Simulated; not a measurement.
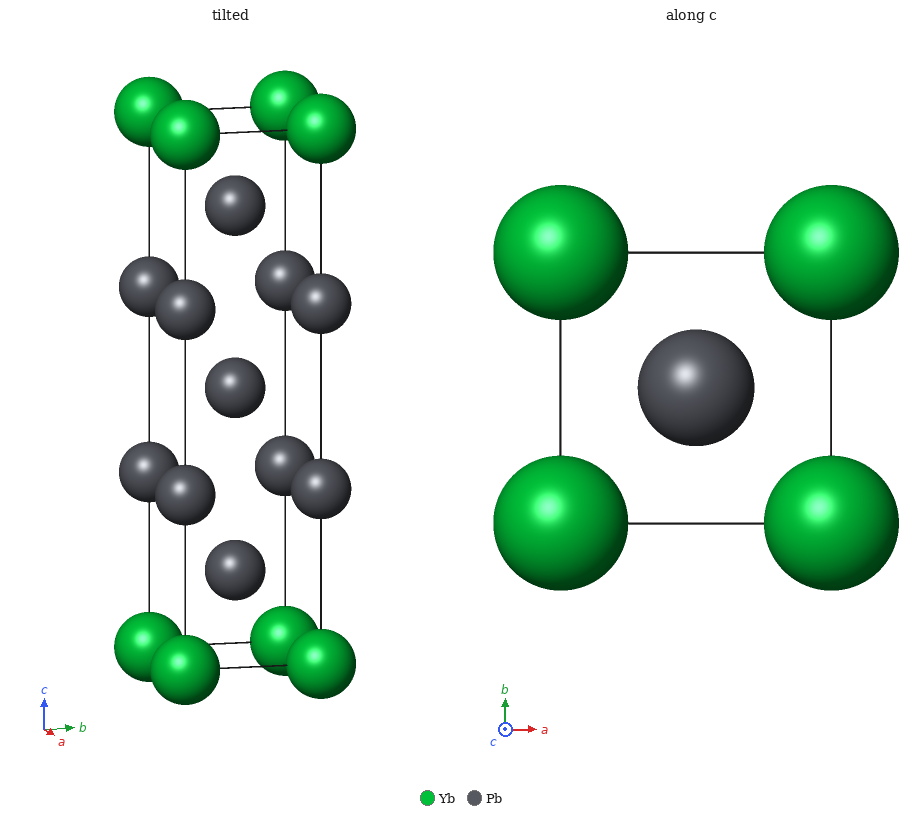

We look at a spheres-only model of the crystal slightly off an axis and along the c axis. The edges of the conventional unit cell are marked.

YbPb₅, space group P4/mmm (No. 123), a = 3.653 Å, b = 3.653 Å, c = 14.112 Å, α = 90.00°, β = 90.00°, γ = 90.00°. The structure comes from a structure type filled with these elements by a generator (whether the compound takes this form wasn't checked). Earlier steps of the study may have refined or changed the cell and positions. The program was used for an electronic-structure calculation on it.

This one geometry was computed with an electronic-structure code (DFT, plane waves, PAW) at three levels of theory: PBE, r2SCAN and PBEsol.

Q: Which level gives the highest pressure at this volume, and what does that say about its equilibrium volume?

A: Highest: PBE (0.0 GPa), which points to the largest equilibrium volume. Lowest, with the smallest volume: PBEsol (-2.6 GPa). Levels within 0.5 GPa of each other can't be told apart.

Q: How does the band gap change with the level of theory?

A: All levels give a metal.

Q: Collect the results in a table.

A:
| level | cutoff (eV) | k-mesh of the run's cell | gap (eV) | pressure (GPa) |
| --- | --- | --- | --- | --- |
| PBE | 420 | 10×10×4 | metal | 0.0 |
| r2SCAN | 500 | 10×10×4 | metal | -1.2 |
| PBEsol | 420 | 10×10×4 | metal | -2.6 |

Gaps are taken on the k-mesh, the band path or extra points of each run.

Wall-clock times with 6 atoms in the input: PBEsol single point, 2.8 min; PBE single point, 2.8 min; r2SCAN single point, 5.3 min. They ran on one thread of Arm Neoverse V1. Launch command: `dft run input.yaml --threads 1 --pin off --max-ram 2560MiB --backend cpu --events-out ev --progress --plain --runs-dir out`. The times give a sense of scale, and aren't a controlled comparison. The hosts were shared with other jobs. The program was a development build.
